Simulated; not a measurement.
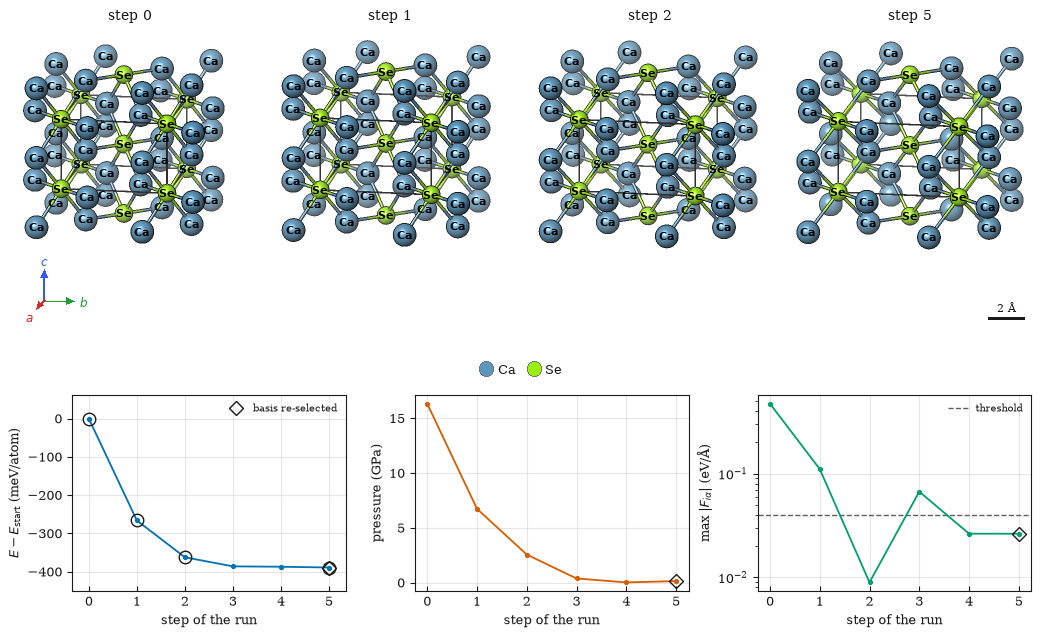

Frames of a relaxation of solid Ca2Se (a generated structure, set up in P4_2/mnm) (coarse preliminary run), marked on the history of the run. Style: ball-and-stick. Shown: the cell of the calculation, slightly off an axis.

These are results of DFT PBE, scalar-relativistic, plane waves, PAW, not measurements. Settings: plane-wave cutoff 420 eV; k-point mesh 4 × 4 × 4; occupations gaussian; smearing width 0.1 eV; no spin polarisation; cell and atoms relaxed; force threshold 0.04 eV/Å; at most 70 steps.

Describe the path.

The energy falls by 389 meV per atom in 4 accepted moves (5 points after the start). Largest force component: 0.47 eV/Å at the start, 0.026 eV/Å at the end. Pressure: 16.33 GPa at the start and 0.15 GPa at the end. At 1 point the geometry stayed and the basis and grid were re-selected for the new cell (energy shift of 2.0 meV per atom at most each time). The largest moves relative to the cell, 0.14 Å, are those of Ca atoms. Se stays in place. The volume changes by +32.5 %, with a = b 6.139 → 7.003 Å (+14.1 %), c 4.071 → 4.144 Å (+1.8 %). Near-neighbour distances that change, for instance: Ca–Ca 3.408 → 4.165 Å, Ca–Se 2.655 → 2.937 Å, Ca–Se 2.636 → 2.870 Å. Bond angles that change, for instance: Ca–Se–Ca 100.1° → 89.7°, Ca–Se–Ca 79.9° → 90.3°, Se–Ca–Se 100.1° → 89.7°. The space group stays P4_2/mnm (No. 136). Cost: 36 s on 1 thread of Intel(R) Xeon(R) Platinum 8488C (Sapphire Rapids), with other jobs on the host, peak memory 0.53 GiB. From step 0 to 1: Ca atoms move most (0.05 Å), volume +14.1 %, energy −266 meV per atom. From step 1 to 2: Ca atoms move most (0.05 Å), volume +8.9 %, energy −96.1 meV per atom. From step 2 to 5: Ca atoms move most (0.03 Å), volume +6.6 %, energy −26.7 meV per atom.

Limits of the set-up: the k-point mesh is coarse for a cell with partly filled bands.
